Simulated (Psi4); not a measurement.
## C$_{3}$H$_{9}$Si: single-point calculation

System: C$_{3}$H$_{9}$Si, multiplicity 2.
Method: B3LYP/def2-TZVP, UKS, dispersion D3(BJ) (Psi4 1.11).

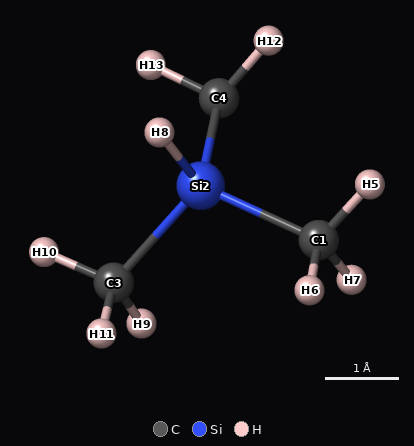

*The structure (ball-and-stick view, seen at a tilt; atoms are numbered from 1 in the order of the input).*

Bond lengths as drawn: C–H 1.09 Å, C–Si 1.87 Å and H–Si 1.49 Å.

The input (calc.inp):
```
memory 1600 MB

molecule {
  0 2
  C     -0.956800     1.082600    -1.038400
  Si    -0.338800    -0.014600     0.348900
  C      1.239400     0.684100     1.077800
  C     -0.051300    -1.756700    -0.277600
  H     -1.888100     0.697200    -1.460900
  H     -1.145900     2.098700    -0.683100
  H     -0.221600     1.141300    -1.845900
  H     -1.379500    -0.059300     1.420400
  H      2.029000     0.733500     0.322800
  H      1.601800     0.063500     1.901200
  H      1.081800     1.694100     1.464300
  H     -0.968800    -2.184000    -0.689800
  H      0.291900    -2.413100     0.526000
  symmetry c1
}

set basis def2-TZVP
set reference uks

energy('b3lyp-d3(bj)')
print_variables()
```

Machine: 1 thread of Intel Xeon @ 2.50GHz (Skylake/Cascade Lake), 96 GiB of memory available, shared host.

Launch command:
```bash
psi4 calc.inp calc.out -n 1
```

What the program printed:
```
Psi4 1.11 release

   => Loading Basis Set <=

    Name: DEF2-TZVP
    Role: ORBITAL
    Keyword: BASIS

   => B3LYP-D3(BJ): Empirical Dispersion <=

        s6 =       1.000000
        s8 =       1.988900
        a1 =       0.398100
        a2 =       4.421100

         ---------------------------------------------------------
                                   SCF
                              UKS Reference
                        1 Threads,   1525 MiB Core
         ---------------------------------------------------------

  ==> Geometry <==

    Molecular point group: c1
    Full point group: C1

    Geometry (in Angstrom), charge = 0, multiplicity = 2:

       Center              X                  Y                   Z               Mass
    ------------   -----------------  -----------------  -----------------  -----------------
         C           -0.856767995393     1.062102308985    -1.146072932382    12.000000000000
         SI          -0.238767995393    -0.035097691015     0.241227067618    27.976926534650
         C            1.339432004607     0.663602308985     0.970127067618    12.000000000000
         C            0.048732004607    -1.777197691015    -0.385272932382    12.000000000000
         H           -1.788067995393     0.676702308985    -1.568572932382     1.007825032230
         H           -1.045867995393     2.078202308985    -0.790772932382     1.007825032230
         H           -0.121567995393     1.120802308985    -1.953572932382     1.007825032230
         H           -1.279467995393    -0.079797691015     1.312727067618     1.007825032230
         H            2.129032004607     0.713002308985     0.215127067618     1.007825032230
         H            1.701832004607     0.043002308985     1.793527067618     1.007825032230
         H            1.181832004607     1.673602308985     1.356627067618     1.007825032230
         H           -0.868767995393    -2.204497691015    -0.797472932382     1.007825032230
         H            0.391932004607    -2.433597691015     0.418327067618     1.007825032230

  Running in c1 symmetry.

  Rotational constants: A =      0.18805  B =      0.18140  C =      0.10718 [cm^-1]
  Rotational constants: A =   5637.71176  B =   5438.29479  C =   3213.24224 [MHz]
  Nuclear repulsion =  165.902784367380775

  Charge       = 0
  Multiplicity = 2
  Electrons    = 41
  Nalpha       = 21
  Nbeta        = 20

  ==> Algorithm <==

  SCF Algorithm Type is DF.
  DIIS enabled.
  MOM disabled.
  Fractional occupation disabled.
  Guess Type is SAD.
  Energy threshold   = 1.00e-06
  Density threshold  = 1.00e-06
  Integral threshold = 1.00e-12

  ==> Primary Basis <==

  Basis Set: DEF2-TZVP
    Blend: DEF2-TZVP
    Number of shells: 82
    Number of basis functions: 184
    Number of Cartesian functions: 204
    Spherical Harmonics?: true
    Max angular momentum: 3

  ==> DFT Potential <==

   => LibXC <=

    Version 7.1.2

   => Composite Functional: B3LYP-D3BJ2B <=

    B3LYP-d3bj2b Hyb-GGA Exchange-Correlation Functional

    Deriv               =              1
    GGA                 =           TRUE
    Meta                =          FALSE

    Exchange Hybrid     =           TRUE
    MP2 Hybrid          =          FALSE

   => Exchange Functionals <=

    0.0800   Slater exchange
    0.7200         Becke 88

   => Exact (HF) Exchange <=

    0.2000               HF

   => Correlation Functionals <=

    0.1900   Vosko, Wilk & Nusair (VWN5_RPA)
    0.8100   Lee, Yang & Parr

   => LibXC Density Thresholds  <==

    XC_HYB_GGA_XC_B3LYP:  1.00E-15

   => Molecular Quadrature <=

    Radial Scheme          =       TREUTLER
    Pruning Scheme         =           NONE
    Nuclear Scheme         =       TREUTLER

    Blocking Scheme        =         OCTREE
    BS radius alpha        =              1
    Pruning alpha          =              1
    Radial Points          =             75
    Spherical Points       =            302
    Total Points           =         279334
    Total Blocks           =           2103
    Max Points             =            256
    Max Functions          =            182
    Weights Tolerance      =       1.00E-15

   => Loading Basis Set <=

    Name: (DEF2-TZVP AUX)
    Role: JKFIT
    Keyword: DF_BASIS_SCF

  ==> Integral Setup <==

  DFHelper Memory: AOs need 0.137 GiB; user supplied 0.137 GiB.
  SCF_SUBTYPE=INCORE selected. In-core MEM_DF algorithm will be used.
  Using in-core AOs.

  ==> MemDFJK: Density-Fitted J/K Matrices <==

    J tasked:                   Yes
    K tasked:                   Yes
    wK tasked:                   No
    Memory [MiB]:               139
    Algorithm:                 Core
    Schwarz Cutoff:           1E-12
    Mask sparsity (%):       1.7368
    Fitting Condition:        1E-10

   => Auxiliary Basis Set <=

  Basis Set: (DEF2-TZVP AUX)
    Blend: DEF2-UNIVERSAL-JKFIT
    Number of shells: 167
    Number of basis functions: 515
    Number of Cartesian functions: 602
    Spherical Harmonics?: true
    Max angular momentum: 4

  Cached 50.0% of DFT collocation blocks in 0.557 [GiB].

  Minimum eigenvalue in the overlap matrix is 6.3267470756E-04.
  Reciprocal condition number of the overlap matrix is 8.3131114428E-05.
    Using symmetric orthogonalization.

  ==> Pre-Iterations <==

  SCF Guess: Superposition of Atomic Densities via on-the-fly atomic UHF (no occupation information).

   -------------------------
    Irrep   Nso     Nmo
   -------------------------
     A        184     184
   -------------------------
    Total     184     184
   -------------------------

  ==> Iterations <==

                           Total Energy        Delta E     RMS |[F,P]|

   @DF-UKS iter SAD:  -408.41024910886097   -4.08410e+02   0.00000e+00
   @DF-UKS iter   1:  -408.62495843823712   -2.14709e-01   6.32918e-03 DIIS/ADIIS
   @DF-UKS iter   2:  -408.28199466729910    3.42964e-01   6.99565e-03 DIIS/ADIIS
   @DF-UKS iter   3:  -409.27432067596749   -9.92326e-01   5.87609e-04 DIIS/ADIIS
   @DF-UKS iter   4:  -409.28082131789938   -6.50064e-03   1.88201e-04 DIIS/ADIIS
   @DF-UKS iter   5:  -409.28155506862896   -7.33751e-04   3.67976e-05 DIIS
   @DF-UKS iter   6:  -409.28157578318377   -2.07146e-05   8.12670e-06 DIIS
   @DF-UKS iter   7:  -409.28157745848063   -1.67530e-06   4.27972e-06 DIIS
   @DF-UKS iter   8:  -409.28157788275649   -4.24276e-07   1.55367e-06 DIIS
   @DF-UKS iter   9:  -409.28157795117971   -6.84232e-08   6.23163e-07 DIIS
  Energy and wave function converged.

  ==> Post-Iterations <==

   Electrons on quadrature grid:
      Nalpha   =   20.9999756614 ; deviation = -2.434e-05
      Nbeta    =   19.9999767297 ; deviation = -2.327e-05
      Ntotal   =   40.9999523911 ; deviation = -4.761e-05

   @Spin Contamination Metric:   3.379345144E-03
   @S^2 Expected:                7.500000000E-01
   @S^2 Observed:                7.533793451E-01
   @S   Expected:                5.000000000E-01
   @S   Observed:                5.000000000E-01

    Orbital Energies [Eh]
    ---------------------

    Alpha Occupied:

       1A    -66.092128     2A    -10.181349     3A    -10.148263
       4A    -10.148259     5A     -5.254500     6A     -3.612477
       7A     -3.612375     8A     -3.611920     9A     -0.715948
      10A     -0.682194    11A     -0.676029    12A     -0.479904
      13A     -0.419630    14A     -0.417685    15A     -0.412637
      16A     -0.395202    17A     -0.388939    18A     -0.337805
      19A     -0.314795    20A     -0.308229    21A     -0.255005

    Alpha Virtual:

      22A      0.031961    23A      0.044154    24A      0.048441
      25A      0.084613    26A      0.093383    27A      0.094576
      28A      0.105359    29A      0.111739    30A      0.112752
      31A      0.124688    32A      0.131787    33A      0.145271
      34A      0.189357    35A      0.189610    36A      0.197054
      37A      0.212993    38A      0.219019    39A      0.230787
      40A      0.265702    41A      0.282045    42A      0.291541
      43A      0.302629    44A      0.310918    45A      0.329572
      46A      0.346059    47A      0.365114    48A      0.366536
      49A      0.400679    50A      0.401538    51A      0.438563
      52A      0.455203    53A      0.456517    54A      0.462385
      55A      0.463864    56A      0.496520    57A      0.505178
      58A      0.510128    59A      0.564740    60A      0.595756
      61A      0.601365    62A      0.623007    63A      0.660859
      64A      0.724410    65A      0.727507    66A      0.740987
      67A      0.855370    68A      0.858100    69A      0.891578
      70A      0.897503    71A      0.898632    72A      0.951416
      73A      0.966731    74A      0.986373    75A      0.986745
      76A      1.007951    77A      1.014203    78A      1.056622
      79A      1.067032    80A      1.067047    81A      1.112291
      82A      1.182547    83A      1.183469    84A      1.284554
      85A      1.334715    86A      1.344686    87A      1.374869
      88A      1.396420    89A      1.409976    90A      1.413449
      91A      1.451597    92A      1.478888    93A      1.504628
      94A      1.532910    95A      1.537377    96A      1.548270
      97A      1.563896    98A      1.576677    99A      1.596139
     100A      1.607856   101A      1.613132   102A      1.627161
     103A      1.659093   104A      1.665215   105A      1.721444
     106A      1.835164   107A      1.858282   108A      1.879108
     109A      1.893332   110A      1.900385   111A      2.003658
     112A      2.018449   113A      2.036735   114A      2.045686
     115A      2.066060   116A      2.086480   117A      2.150889
     118A      2.163549   119A      2.183659   120A      2.233508
     121A      2.255582   122A      2.288000   123A      2.348602
     124A      2.362430   125A      2.373254   126A      2.383316
     127A      2.385051   128A      2.459002   129A      2.515741
     130A      2.556773   131A      2.566074   132A      2.576750
     133A      2.591384   134A      2.607437   135A      2.618479
     136A      2.648551   137A      2.689569   138A      2.748853
     139A      2.814426   140A      2.857257   141A      2.884070
     142A      2.914538   143A      3.031814   144A      3.063552
     145A      3.082661   146A      3.095218   147A      3.131466
     148A      3.160181   149A      3.189273   150A      3.207450
     151A      3.241383   152A      3.247318   153A      3.250407
     154A      3.275395   155A      3.319623   156A      3.346775
     157A      3.350911   158A      3.420133   159A      3.438436
     160A      3.442710   161A      3.457649   162A      3.507177
     163A      3.531483   164A      3.551575   165A      3.583486
     166A      3.600959   167A      3.627071   168A      3.640314
     169A      3.661033   170A      4.200902   171A      4.239931
     172A      4.250515   173A      4.260087   174A      4.268778
     175A      4.274936   176A      4.366755   177A      4.382802
     178A      6.268516   179A      6.536060   180A      6.553659
     181A     11.789236   182A     21.936852   183A     22.218697
     184A     22.221200

    Beta Occupied:

       1A    -66.092178     2A    -10.167576     3A    -10.148243
       4A    -10.148240     5A     -5.254517     6A     -3.612622
       7A     -3.612250     8A     -3.611950     9A     -0.711403
      10A     -0.682181    11A     -0.647426    12A     -0.474924
      13A     -0.416313    14A     -0.412678    15A     -0.412344
      16A     -0.395240    17A     -0.386387    18A     -0.325206
      19A     -0.307857    20A     -0.306742

    Beta Virtual:

      21A     -0.104412    22A      0.034198    23A      0.044595
      24A      0.052342    25A      0.085748    26A      0.095932
      27A      0.096047    28A      0.106897    29A      0.113174
      30A      0.114140    31A      0.131680    32A      0.136928
      33A      0.147154    34A      0.190327    35A      0.190682
      36A      0.202252    37A      0.219594    38A      0.222293
      39A      0.239135    40A      0.270621    41A      0.288083
      42A      0.294002    43A      0.311084    44A      0.313376
      45A      0.341733    46A      0.345930    47A      0.370236
      48A      0.372828    49A      0.402417    50A      0.410690
      51A      0.438883    52A      0.456242    53A      0.459738
      54A      0.466641    55A      0.470525    56A      0.498358
      57A      0.510604    58A      0.514077    59A      0.566830
      60A      0.597107    61A      0.606452    62A      0.628131
      63A      0.661579    64A      0.731324    65A      0.739980
      66A      0.741311    67A      0.859004    68A      0.862092
      69A      0.899424    70A      0.908972    71A      0.910507
      72A      0.965354    73A      0.968600    74A      0.989636
      75A      0.995740    76A      1.014449    77A      1.016696
      78A      1.058053    79A      1.068815    80A      1.071230
      81A      1.117023    82A      1.183113    83A      1.191234
      84A      1.312296    85A      1.335053    86A      1.346813
      87A      1.381048    88A      1.400073    89A      1.414129
      90A      1.415510    91A      1.467726    92A      1.488746
      93A      1.504821    94A      1.535117    95A      1.537423
      96A      1.550057    97A      1.568634    98A      1.578944
      99A      1.597884   100A      1.608797   101A      1.613282
     102A      1.652468   103A      1.665795   104A      1.666876
     105A      1.736310   106A      1.837908   107A      1.860071
     108A      1.882686   109A      1.896345   110A      1.911413
     111A      2.007825   112A      2.026420   113A      2.040273
     114A      2.052518   115A      2.068690   116A      2.088054
     117A      2.156409   118A      2.166495   119A      2.186613
     120A      2.238319   121A      2.264619   122A      2.293766
     123A      2.354261   124A      2.363194   125A      2.373769
     126A      2.385338   127A      2.385731   128A      2.463771
     129A      2.519589   130A      2.557923   131A      2.569978
     132A      2.580250   133A      2.591796   134A      2.609727
     135A      2.619922   136A      2.649589   137A      2.711276
     138A      2.751134   139A      2.821995   140A      2.857699
     141A      2.886150   142A      2.949263   143A      3.064602
     144A      3.080767   145A      3.095902   146A      3.126519
     147A      3.152127   148A      3.166145   149A      3.221038
     150A      3.223070   151A      3.247108   152A      3.257449
     153A      3.263642   154A      3.278976   155A      3.327838
     156A      3.347150   157A      3.355269   158A      3.444530
     159A      3.444761   160A      3.460013   161A      3.463108
     162A      3.533474   163A      3.550410   164A      3.561268
     165A      3.584242   166A      3.606180   167A      3.628343
     168A      3.647069   169A      3.661885   170A      4.214909
     171A      4.240082   172A      4.250683   173A      4.261570
     174A      4.270205   175A      4.293410   176A      4.366782
     177A      4.382826   178A      6.268443   179A      6.537715
     180A      6.553647   181A     11.789728   182A     21.953605
     183A     22.218722   184A     22.221224

    Final Occupation by Irrep:
              A
    DOCC [    20 ]
    SOCC [     1 ]
    NA   [    21 ]
    NB   [    20 ]

  @DF-UKS Final Energy:  -409.28157795117971

   => Energetics <=

    Nuclear Repulsion Energy =            165.9027843673807752
    One-Electron Energy =                -890.2704641353577699
    Two-Electron Energy =                 347.8981825641758405
    DFT Exchange-Correlation Energy =     -32.7954706518796471
    Empirical Dispersion Energy =          -0.0166100954988127
    VV10 Nonlocal Energy =                  0.0000000000000000
    Total Energy =                       -409.2815779511797132

  UHF NO Occupations:
  HONO-2 :   19  A 1.9997042
  HONO-1 :   20  A 1.9990832
  HONO-0 :   21  A 1.0000000
  LUNO+0 :   22  A 0.0009168
  LUNO+1 :   23  A 0.0002958
  LUNO+2 :   24  A 0.0002673
  LUNO+3 :   25  A 0.0002065

Computation Completed

Properties will be evaluated at   0.000000,   0.000000,   0.000000 [a0]

Properties computed using the SCF density matrix

 Multipole Moments:

 ------------------------------------------------------------------------------------
     Multipole            Electronic (a.u.)      Nuclear  (a.u.)        Total (a.u.)
 ------------------------------------------------------------------------------------

 L = 1.  Multiply by 2.5417464519 to convert [e a0] to [Debye]
 Dipole X            :         -0.3026387            0.2768679           -0.0257708
 Dipole Y            :         -1.4290643            1.4873934            0.0583290
 Dipole Z            :          0.0456839           -0.0079184            0.0377655
 Magnitude           :                                                    0.0741124

 ------------------------------------------------------------------------------------

	total time  =         45 seconds =       0.75 minutes

  Variable Map:
  ----------------------------------------------------------------------------
  "B3LYP-D3(BJ) DISPERSION CORRECTION ENERGY" =>      -0.016610095499
  "CURRENT ENERGY"                            =>    -409.281577951180
  "CURRENT REFERENCE ENERGY"                  =>    -409.281577951180
  "DD SOLVATION ENERGY"                       =>       0.000000000000
  "DFT FUNCTIONAL TOTAL ENERGY"               =>    -409.264967855681
  "DFT TOTAL ENERGY"                          =>    -409.281577951180
  "DFT VV10 ENERGY"                           =>       0.000000000000
  "DFT XC ENERGY"                             =>     -32.795470651880
  "DISPERSION CORRECTION ENERGY"              =>      -0.016610095499
  "GRID ELECTRONS ALPHA"                      =>      20.999975661418
  "GRID ELECTRONS BETA"                       =>      19.999976729704
  "GRID ELECTRONS TOTAL"                      =>      40.999952391123
  "NUCLEAR REPULSION ENERGY"                  =>     165.902784367381
  "ONE-ELECTRON ENERGY"                       =>    -890.270464135358
  "PCM POLARIZATION ENERGY"                   =>       0.000000000000
  "PE ENERGY"                                 =>       0.000000000000
  "SCF ITERATION ENERGY"                      =>    -409.281577951180
  "SCF ITERATIONS"                            =>       9.000000000000
  "SCF TOTAL ENERGY"                          =>    -409.281577951180
  "TWO-ELECTRON ENERGY"                       =>     347.898182564176
  "XC GRID RADIAL POINTS"                     =>      75.000000000000
  "XC GRID SPHERICAL POINTS"                  =>     302.000000000000
  "XC GRID TOTAL POINTS"                      =>  279334.000000000000

  Array Variable Map:
  ----------------------------------------------------------------------------
  "CURRENT DIPOLE"                            =>      -0.025770773856 ... 0.037765511756 1 by 3
  "SCF DIPOLE"                                =>      -0.025770773856 ... 0.037765511756 1 by 3
  "SCF TOTAL ENERGIES"                        =>    -408.410249108861 ... -409.281577951180 1 by 10

    Psi4 run time: 0:00:44.73
```

Key numbers:

```json
{"quantity": "outcome", "value": "converged"}
{"quantity": "total energy", "value": "−409.281578 hartree"}
{"quantity": "dispersion energy", "value": "−0.016610 hartree"}
{"quantity": "basis functions", "value": "184"}
{"quantity": "⟨S²⟩", "value": "0.753"}
{"quantity": "dipole moment", "value": "0.19 D"}
{"quantity": "wall time", "value": "47 s"}
{"quantity": "peak memory", "value": "0.94 GiB"}
```
